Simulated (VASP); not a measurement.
# Band edges against the vacuum: InSb(110), part 2 of 3

Aim: ionisation energy and electron affinity of InSb(110), from a slab and a bulk run lined up through core potentials.

VASP 6.6.1; PBEsol; plane waves and PAW (In, Sb).

So far. Step 2 (Relaxing the bulk crystal): The run ended after 3 ionic steps, 0.010 eV below its first step, once forces and stress met EDIFFG = -0.02. Step 3 (Band edges of the bulk): The run ends at a pressure of -0.16 GPa.

## Step 4: Relaxing the slab

System of this step: InSb(110). The cell holds 18 atoms: 9 In and 9 Sb. Cell: a = 4.631 Å, b = 6.550 Å, c = 34.526 Å, α = 90.0°, β = 90.0°, γ = 90.0°. It derives from InSb. 9 layers, cut at this functional's lattice. Vacuum lies along c.

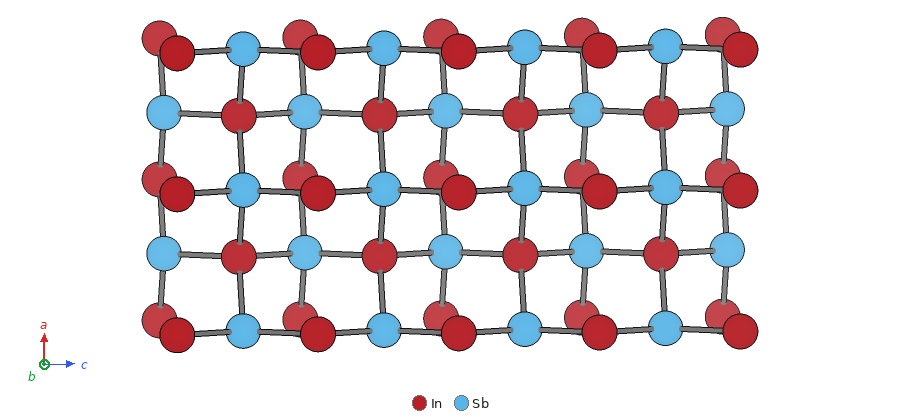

The cell of this step (indium red, antimony blue). 2×1×1 cells are drawn. Some periodic images of atoms are drawn too.

All atoms relax at the fixed cell.

File INCAR:

```
SYSTEM = InSb
PREC = Normal
ENCUT = 320
EDIFF = 1E-05
NELM = 120
ISMEAR = 0
SIGMA = 0.03
LREAL = Auto
ALGO = Fast
GGA = PS
NBANDS = 54
LORBIT = 11
LWAVE = .FALSE.
LCHARG = .FALSE.
KPAR = 2
NCORE = 2
LASPH = .TRUE.
IBRION = 2
NSW = 60
ISIF = 2
EDIFFG = -0.03
POTIM = 0.4
MAXMIX = 40
IDIPOL = 3
LDIPOL = .TRUE.
DIPOL = 0.5 0.5 0.5
```

File POSCAR:

```
InSb
1.0
    4.6314389722      0.0000000000      0.0000000000
    0.0000000000      6.5498438078      0.0000000000
    0.0000000000      0.0000000000     34.5257558888
In Sb
9 9
Direct
    0.0000000000      0.0000000000      0.2317110700
    0.5000000000      0.5000000000      0.2987833100
    0.0000000000      0.0000000000      0.3658555400
    0.5000000000      0.5000000000      0.4329277700
    0.0000000000      0.0000000000      0.5000000000
    0.5000000000      0.5000000000      0.5670722300
    0.0000000000      0.0000000000      0.6341444600
    0.5000000000      0.5000000000      0.7012166900
    0.0000000000      0.0000000000      0.7682889300
    0.0000000000      0.7500000000      0.2987833100
    0.5000000000      0.2500000000      0.2317110700
    0.0000000000      0.7500000000      0.4329277700
    0.5000000000      0.2500000000      0.3658555400
    0.0000000000      0.7500000000      0.5670722300
    0.5000000000      0.2500000000      0.5000000000
    0.0000000000      0.7500000000      0.7012166900
    0.5000000000      0.2500000000      0.6341444600
    0.5000000000      0.2500000000      0.7682889300
```

File KPOINTS:

```
Automatic mesh
0
Gamma
5 4 1
0 0 0
```

PAW data sets: In and Sb (PBE family, release 64).

On the command line:

```bash
$ mpirun -np 4 vasp_std
```

Output:

```text
[banner, memory and clock lines left out]
running    4 mpi-ranks, on    1 nodes
 distrk:  each k-point on    2 cores,    2 groups
 distr:  one band on    2 cores,    1 groups

 POSCAR found type information on POSCAR InSb
 POSCAR found :  2 types and      18 ions
 [... a notice as in an earlier step ...]

 LDA part: xc-table for (Slater+PW92), standard interpolation
 POSCAR, INCAR and KPOINTS ok, starting setup
 FFT: planning ... GRIDC
 FFT: planning ... GRID_SOFT
 FFT: planning ... GRID
 WAVECAR not read
 entering main loop
       N       E                     dE             d eps       ncg     rms          rms(c)
DAV:   1     0.285000107568E+03    0.28500E+03   -0.16184E+04   972   0.647E+02
DAV:   2    -0.343484995145E+02   -0.31935E+03   -0.30785E+03  1250   0.132E+02
DAV:   3    -0.663979867962E+02   -0.32049E+02   -0.31573E+02  1210   0.443E+01
DAV:   4    -0.676927535465E+02   -0.12948E+01   -0.12898E+01  1296   0.101E+01
DAV:   5    -0.677457039331E+02   -0.52950E-01   -0.52931E-01  1324   0.232E+00    0.121E+01
RMM:   6    -0.663670872898E+02    0.13786E+01   -0.12168E+00   972   0.219E+00    0.689E+00
RMM:   7    -0.660091656313E+02    0.35792E+00   -0.19219E+00   980   0.269E+00    0.111E+00
RMM:   8    -0.659753776492E+02    0.33788E-01   -0.18559E-01   982   0.129E+00    0.641E-01
RMM:   9    -0.659778466937E+02   -0.24690E-02   -0.41723E-02  1040   0.642E-01    0.481E-01
RMM:  10    -0.659802241902E+02   -0.23775E-02   -0.10074E-02  1035   0.292E-01    0.211E-01
RMM:  11    -0.659810821990E+02   -0.85801E-03   -0.55189E-03   987   0.204E-01    0.111E-01
RMM:  12    -0.659811516953E+02   -0.69496E-04   -0.10870E-03  1033   0.982E-02    0.608E-02
RMM:  13    -0.659816172206E+02   -0.46553E-03   -0.44990E-04   977   0.564E-02    0.287E-02
RMM:  14    -0.659818002871E+02   -0.18307E-03   -0.18895E-04   951   0.333E-02    0.219E-02
RMM:  15    -0.659819928322E+02   -0.19255E-03   -0.11107E-04   857   0.225E-02    0.920E-03
RMM:  16    -0.659820374258E+02   -0.44594E-04   -0.32644E-05   719   0.127E-02    0.851E-03
RMM:  17    -0.659820815038E+02   -0.44078E-04   -0.22604E-05   689   0.118E-02    0.373E-03
RMM:  18    -0.659821044887E+02   -0.22985E-04   -0.12688E-05   674   0.773E-03    0.488E-03
RMM:  19    -0.659821313393E+02   -0.26851E-04   -0.28553E-06   640   0.428E-03    0.218E-03
RMM:  20    -0.659821549875E+02   -0.23648E-04   -0.38140E-06   644   0.420E-03    0.161E-03
RMM:  21    -0.659821694317E+02   -0.14444E-04   -0.62848E-07   361   0.227E-03    0.102E-03
RMM:  22    -0.659821733206E+02   -0.38889E-05   -0.91750E-08   314   0.203E-03
   1 F= -.65982173E+02 E0= -.65982173E+02  d E =-.659822E+02
 curvature:   0.00 expect dE= 0.000E+00 dE for cont linesearch  0.000E+00
 trial: gam= 0.00000 g(F)=  0.208E+00 g(S)=  0.000E+00 ort = 0.000E+00 (trialstep = 0.100E+01)
 search vector abs. value=  0.208E+00
 bond charge predicted
       N       E                     dE             d eps       ncg     rms          rms(c)
DAV:   1    -0.661669747116E+02   -0.18481E+00   -0.13408E+00  1076   0.316E+00    0.371E-01
RMM:   2    -0.661727628947E+02   -0.57882E-02   -0.65747E-02   972   0.643E-01    0.186E-01
RMM:   3    -0.661733987508E+02   -0.63586E-03   -0.13320E-02   976   0.310E-01    0.109E-01
RMM:   4    -0.661732784605E+02    0.12029E-03   -0.28631E-03   988   0.158E-01    0.401E-02
RMM:   5    -0.661733571286E+02   -0.78668E-04   -0.85578E-04  1096   0.807E-02    0.270E-02
RMM:   6    -0.661733660347E+02   -0.89061E-05   -0.95228E-05   944   0.312E-02
   2 F= -.66173366E+02 E0= -.66173366E+02  d E =-.191193E+00
[... from here on, the cycles between the ionic steps are left out ...]
   3 F= -.66536547E+02 E0= -.66536547E+02  d E =-.554374E+00
   4 F= -.66391981E+02 E0= -.66391981E+02  d E =-.409808E+00
   5 F= -.66610164E+02 E0= -.66610164E+02  d E =-.627990E+00
   6 F= -.66813891E+02 E0= -.66813891E+02  d E =-.203727E+00
   7 F= -.67087770E+02 E0= -.67087770E+02  d E =-.477606E+00
   8 F= -.67177460E+02 E0= -.67177460E+02  d E =-.896897E-01
   9 F= -.67181074E+02 E0= -.67181074E+02  d E =-.933038E-01
  10 F= -.67197212E+02 E0= -.67197212E+02  d E =-.161377E-01
  11 F= -.67205456E+02 E0= -.67205456E+02  d E =-.243824E-01
  12 F= -.67205757E+02 E0= -.67205757E+02  d E =-.246827E-01
  13 F= -.67215860E+02 E0= -.67215860E+02  d E =-.101037E-01
  14 F= -.67218763E+02 E0= -.67218763E+02  d E =-.130065E-01
  15 F= -.67223765E+02 E0= -.67223765E+02  d E =-.500154E-02
  16 F= -.67224065E+02 E0= -.67224065E+02  d E =-.530229E-02
  17 F= -.67227111E+02 E0= -.67227111E+02  d E =-.304527E-02
  18 F= -.67227871E+02 E0= -.67227871E+02  d E =-.380537E-02
  19 F= -.67229474E+02 E0= -.67229474E+02  d E =-.160337E-02
  20 F= -.67229996E+02 E0= -.67229996E+02  d E =-.212498E-02
  21 F= -.67230216E+02 E0= -.67230216E+02  d E =-.234554E-02
  22 F= -.67230280E+02 E0= -.67230280E+02  d E =-.240899E-02
 curvature:  -6.51 expect dE=-0.349E-02 dE for cont linesearch -0.114E-05
 trial: gam= 0.16387 g(F)=  0.536E-03 g(S)=  0.000E+00 ort = 0.287E-04 (trialstep = 0.203E+01)
 search vector abs. value=  0.672E-03
 bond charge predicted
       N       E                     dE             d eps       ncg     rms          rms(c)
DAV:   1    -0.672309372138E+02   -0.66316E-03   -0.23226E-02  1002   0.457E-01    0.677E-02
RMM:   2    -0.672310790371E+02   -0.14182E-03   -0.15875E-03   972   0.104E-01    0.667E-02
RMM:   3    -0.672310587525E+02    0.20285E-04   -0.24808E-04   974   0.469E-02    0.263E-02
RMM:   4    -0.672310605625E+02   -0.18100E-05   -0.74516E-05   945   0.229E-02
  23 F= -.67231061E+02 E0= -.67231061E+02  d E =-.780780E-03
 trial-energy change:   -0.000781  1 .order   -0.000765   -0.001096   -0.000434
 step:   3.3574(harm=  3.3574)  dis= 0.00393  next Energy=   -67.231188 (dE=-0.908E-03)
 reached required accuracy - stopping structural energy minimisation
```

The job ended after 4.4 min (4 MPI ranks of Intel Xeon 6975P-C (Granite Rapids), shared host; peak memory 1.1 GiB; 16 min of CPU time).

Parts of OUTCAR (step 4):

```text
  LATTYP: Found a simple orthorhombic cell.
 ALAT       =     4.6314389722
 B/A-ratio  =     1.4142135624
 C/A-ratio  =     7.4546498607

 Subroutine GETGRP returns: Found  4 space group operations
 (whereof  4 operations were pure point group operations)

The static configuration has the point symmetry C_2v.

 Found      9 irreducible k-points:

   k-points           NKPTS =      9   k-points in BZ     NKDIM =      9   number of bands    NBANDS=     54

   dimension x,y,z NGX =    20 NGY =   30 NGZ =  160
   dimension x,y,z NGXF=    40 NGYF=   60 NGZF=  320

   ENCUT  =  320.0 eV  23.52 Ry    4.85 a.u.   6.76  9.55 50.36*2*pi/ulx,y,z

   NELECT =      72.0000    total number of electrons

 dipolmoment           0.000000      0.000000     -0.000000 electrons x Angstroem

 E-fermi :   0.5720

 k-point     1 :       0.0000    0.0000    0.0000
  band No.  band energies     occupation
    ...
     32       0.1361      2.00000
     33       0.1494      2.00000
     34       0.2117      2.00000
     35       0.3434      2.00000
     36       0.4413      2.00000
     37       0.7197      0.00000
     38       1.4485      0.00000
     39       1.6196      0.00000
     40       1.6872      0.00000
     41       1.7626      0.00000
    ...

 k-point     2 :       0.2000    0.0000    0.0000
  band No.  band energies     occupation
    ...
     32      -0.7009      2.00000
     33      -0.4531      2.00000
     34      -0.4204      2.00000
     35      -0.2375      2.00000
     36       0.0498      2.00000
     37       1.7561      0.00000
     38       1.9474      0.00000
     39       1.9477      0.00000
     40       2.2852      0.00000
     41       2.3651      0.00000
    ...

  Total       -2.2248690     -1.8829226     -0.9522093      0.0000000      0.0000000      0.0000000
  in kB       -3.4034936     -2.8804010     -1.4566423      0.0000000      0.0000000      0.0000000
  external PRESSURE =      -2.5801790 kB  Pullay stress =       0.0000000 kB

  energy-cutoff  :      320.00
  volume of cell :     1047.35
      direct lattice vectors                 reciprocal lattice vectors
     4.631438972  0.000000000  0.000000000     0.215915616  0.000000000  0.000000000
     0.000000000  6.549843808  0.000000000     0.000000000  0.152675396  0.000000000
     0.000000000  0.000000000 34.525755889     0.000000000  0.000000000  0.028963884

 POSITION                                       TOTAL-FORCE (eV/Angst)
 -----------------------------------------------------------------------------------
      0.00000      0.40869      8.56789         0.000000     -0.002259     -0.007448
      2.31572      3.14680     10.18092        -0.000000      0.019701      0.009134
      0.00000      6.48289     12.65386        -0.000000     -0.000772      0.002900
      2.31572      3.21116     14.90790         0.000000     -0.013759      0.020091
      0.00000      6.51135     17.26288        -0.000000      0.003150      0.000000
      2.31572      3.21116     19.61785        -0.000000     -0.013759     -0.020091
      0.00000      6.48289     21.87190        -0.000000     -0.000772     -0.002900
      2.31572      3.14680     24.34483        -0.000000      0.019701     -0.009134
      4.63144      0.40869     25.95787         0.000000     -0.002259      0.007448
      0.00000      4.79498     10.35440        -0.000000      0.003917      0.003167
      2.31572      1.76071      7.69225        -0.000000     -0.002606      0.020638
      0.00000      4.85075     14.96162        -0.000000     -0.012545     -0.007585
      2.31572      1.58070     12.57602        -0.000000      0.005683      0.010539
      0.00000      4.85075     19.56414        -0.000000     -0.012545      0.007585
      2.31572      1.60136     17.26288        -0.000000      0.002129      0.000000
      0.00000      4.79498     24.17136        -0.000000      0.003917     -0.003167
      2.31572      1.58070     21.94973        -0.000000      0.005683     -0.010539
      2.31572      1.76071     26.83351        -0.000000     -0.002606     -0.020638
 -----------------------------------------------------------------------------------
    total drift:                                0.000000      0.015847     -0.000000

  FREE ENERGIE OF THE ION-ELECTRON SYSTEM (eV)
  ---------------------------------------------------
  free  energy   TOTEN  =       -67.2310605625 eV

  energy  without entropy=      -67.2310605625  energy(sigma->0) =      -67.23106056

 vacuum level on the upper side and lower side of the slab         4.946         4.946

 total charge
# of ion       s       p       d       tot
------------------------------------------
    1        1.294   1.106   0.106   2.506
    2        1.225   1.283   0.140   2.649
    3        1.229   1.299   0.139   2.667
    4        1.228   1.289   0.138   2.655
    5        1.228   1.300   0.140   2.669
    6        1.228   1.289   0.138   2.655
    7        1.229   1.299   0.139   2.667
    8        1.225   1.283   0.140   2.649
    9        1.294   1.106   0.106   2.506
   10        1.145   1.314   0.017   2.477
   11        1.191   1.236   0.015   2.443
   12        1.143   1.316   0.017   2.477
   13        1.145   1.309   0.017   2.471
   14        1.143   1.316   0.017   2.477
   15        1.144   1.312   0.017   2.472
   16        1.145   1.314   0.017   2.477
   17        1.145   1.309   0.017   2.471
   18        1.191   1.236   0.015   2.443
--------------------------------------------------
tot         21.573  22.917   1.338  45.829

[... 1 part as in an earlier step ...]

[... 7 further parts left out ...]
```

The gap is read on the k-mesh alone, so it is an upper bound where the band edges lie off the mesh. The run keeps the 4 symmetry operations of its start, so it cannot find a distortion of lower symmetry.

The steps of the relaxation (22 of 23):

```
step  energy less that of the first step (eV)  largest force (eV/Å)
   1                                   0.0000                1.1358
   2                                  -0.1912                1.0421
   3                                  -0.5544                0.7038
   4                                  -0.4098                1.3292
   5                                  -0.6280                0.8944
   6                                  -0.8317                0.7670
   7                                  -1.1056                0.5291
   8                                  -1.1953                0.2490
   9                                  -1.1989                0.1773
  10                                  -1.2150                0.1338
  11                                  -1.2233                0.1242
  13                                  -1.2337                0.0732
  14                                  -1.2366                0.0947
  15                                  -1.2416                0.0705
  16                                  -1.2419                0.0675
  17                                  -1.2449                0.0537
  18                                  -1.2457                0.0700
  19                                  -1.2473                0.0515
  20                                  -1.2478                0.0500
  21                                  -1.2480                0.0378
  22                                  -1.2481                0.0423
  23                                  -1.2489                0.0244
```

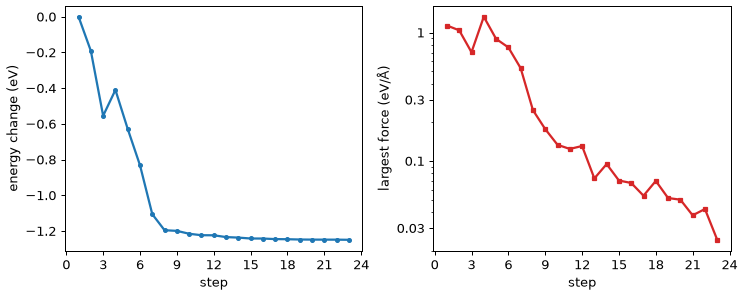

Energy and largest force along the relaxation.

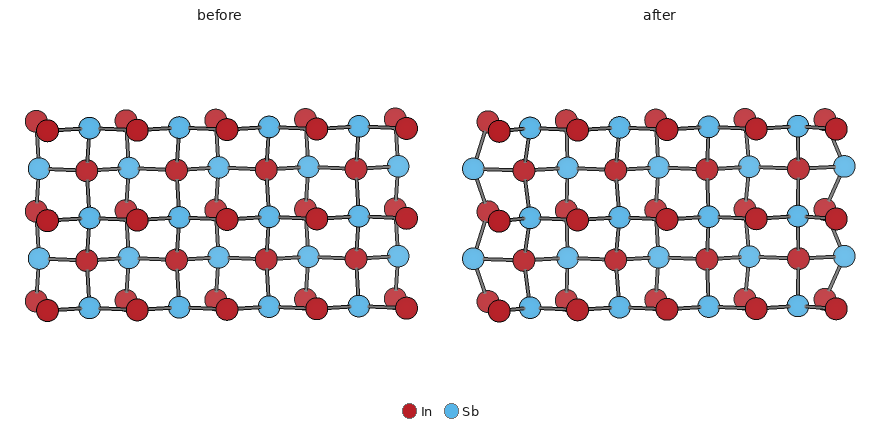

The structure before and after the relaxation, drawn at the same scale.

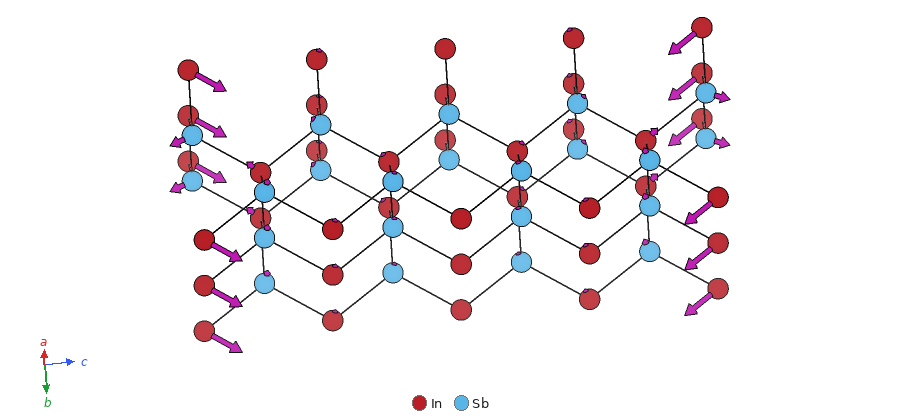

Displacements in the relaxation, exaggerated; the longest in the cell stands for 0.70 Å. 2×1×1 cells are drawn. Some periodic images of atoms are drawn too.

The atoms that moved most (Å):

```
atom     dx      dy      dz  length
 In9  0.000   0.409  -0.568   0.700
 In1  0.000   0.409   0.568   0.700
Sb18  0.000   0.123   0.308   0.332
Sb11  0.000   0.123  -0.308   0.332
 In2  0.000  -0.128  -0.135   0.186
 In8  0.000  -0.128   0.135   0.186
Sb10  0.000  -0.117   0.039   0.124
Sb16  0.000  -0.117  -0.039   0.124
```

Final coordinates:

```
In Sb
1.0
     4.63144    0.00000    0.00000
     0.00000    6.54984    0.00000
     0.00000    0.00000   34.52576
In Sb
9 9
Direct
  0.00000 0.06240 0.24816
  0.50000 0.48044 0.29488
  0.00000 0.98978 0.36650
  0.50000 0.49026 0.43179
  0.00000 0.99412 0.50000
  0.50000 0.49026 0.56821
  0.00000 0.98978 0.63350
  0.50000 0.48044 0.70512
  0.00000 0.06240 0.75184
  0.00000 0.73208 0.29990
  0.50000 0.26882 0.22280
  0.00000 0.74059 0.43335
  0.50000 0.24133 0.36425
  0.00000 0.74059 0.56665
  0.50000 0.24449 0.50000
  0.00000 0.73208 0.70010
  0.50000 0.24133 0.63575
  0.50000 0.26882 0.77720
```

Numbers from this step:

```
electronic cycles              : 169
electrons                      : 72
free energy (TOTEN)            : -67.2311 eV
Fermi energy                   : 0.572 eV
metallic                       : no
dipole moment                  : 0, 0, 0 e·Å
gap on the k-mesh              : 0.2784 eV
least direct gap on the k-mesh : 0.2784 eV
```

The run ended after 23 ionic steps, 1.249 eV below its first step, once the forces on the free atoms met EDIFFG = -0.03.

(Continued in part 3 of 3.)

[Lines on the potential files, build, host, timing and source positions are cut from VASP's logs without a mark.]

[Logs are printed without paths, hosts, clocks, repeated set-up lines and the standing remarks that a program may print on its own settings, such as how far it seeks lower states.]

[Hosts, paths, dates, database ids (printed as entryN), source tags and the programs' standing remarks are cut or masked in the printed files.]

[Runs that stopped without an error message from VASP are left out.]

[In band tables of VASP the shares of atoms and orbitals are scaled to a sum of 1 inside the atoms' spheres.]
